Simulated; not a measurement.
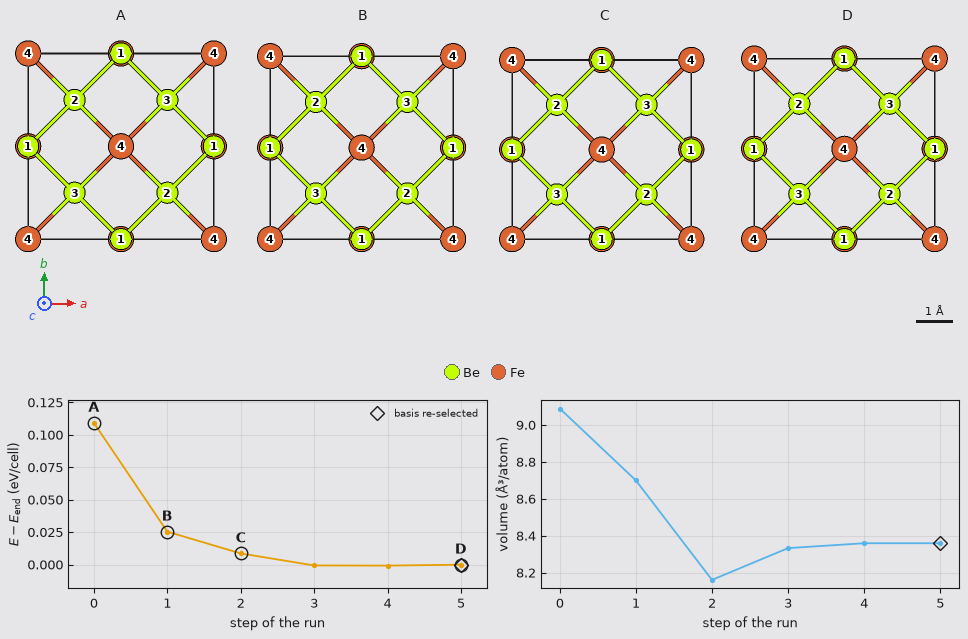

Frames of a relaxation of crystalline Be₃Fe (built on the BiF3 (D0_3)_225 type) (coarse preliminary run), marked on the history of the run. A ball-and-stick model of the conventional cell (4 times the calculation's cell), seen along the c axis. Lengths and directions refer to the drawn axes.

Case: BiF3 (D0_3) type (Fm-3m, No. 225).

All numbers below come from DFT PBE, scalar-relativistic, plane waves, PAW.

The input:
```yaml
crystal:
  lattice:
    - [0.0, 2.629371969, 2.629371969]
    - [2.629371969, 0.0, 2.629371969]
    - [2.629371969, 2.629371969, 0.0]
  atoms:
    - { symbol: Be, position: [0.5, 0.5, 0.5] }
    - { symbol: Be, position: [0.25, 0.25, 0.25] }
    - { symbol: Be, position: [0.75, 0.75, 0.75] }
    - { symbol: Fe, position: [0.0, 0.0, 0.0], spin: 1.17 }
basis:
  ecutwfc: 420
kpoints:
  mp_grid: { grid: [6, 6, 6] }
hamiltonian:
  xc: pbe
scf:
  occupations: { method: gaussian, width: 0.1 }
  lower_state_search: "off"
output:
  forces: true
  stress: true
  eigenvalues: true
  populations: true
magnetization:
  spin_polarized: true
relax:
  adjacent_minimum: "off"
  f_tol: 0.04
  max_steps: 70
  cell: { stress_tol: 0.4 }
```

Launched with:
```bash
dft run input.yaml --threads 1 --pin off --max-ram 2560MiB --backend cpu --events-out ev --progress --plain --runs-dir out
```

> Describe the path.

No atom moves by more than 0.005 Å relative to the cell. The drawn cell changes as follows: a = b = c 5.259 → 5.114 Å (−2.7 %); the volume changes by −8.0 %. Near-neighbour distances that change, for instance: Be2–Fe4 2.277 → 2.214 Å, Be1–Be2 2.277 → 2.214 Å. The space group stays Fm-3m (No. 225). The energy falls by 0.109 eV per cell of the calculation in 4 accepted moves (5 points after the start). All forces vanish by symmetry, so only the cell relaxes. The pressure goes from −9.70 to −0.01 GPa. The SCF was repeated once at an unchanged geometry on a basis and grid sized afresh for the cell, which shifted the energy by 0.7 meV per cell of the calculation at most. The run may lie on a higher electronic state than the lowest, so the end point isn't shown to be the ground-state structure. The run took 21 s on 1 thread of Arm Neoverse V2, on a shared host, peak memory 0.31 GiB. From step 0 to 1: volume −4.3 %, energy −83.9 meV per cell of the calculation. From step 1 to 2: volume −6.2 %, energy −16.8 meV per cell of the calculation. From step 2 to 5: volume +2.4 %, energy −8.7 meV per cell of the calculation.

```csv
step,"E − E(0), meV/atom","pressure, GPa","volume, Å³/atom",note
0,0.00,-9.70,9.089,
1,-20.97,-5.89,8.700,
2,-25.16,3.93,8.161,
3,-27.48,0.51,8.333,
4,-27.51,0.01,8.360,
5,-27.33,-0.01,8.360,"same geometry, new basis"
```
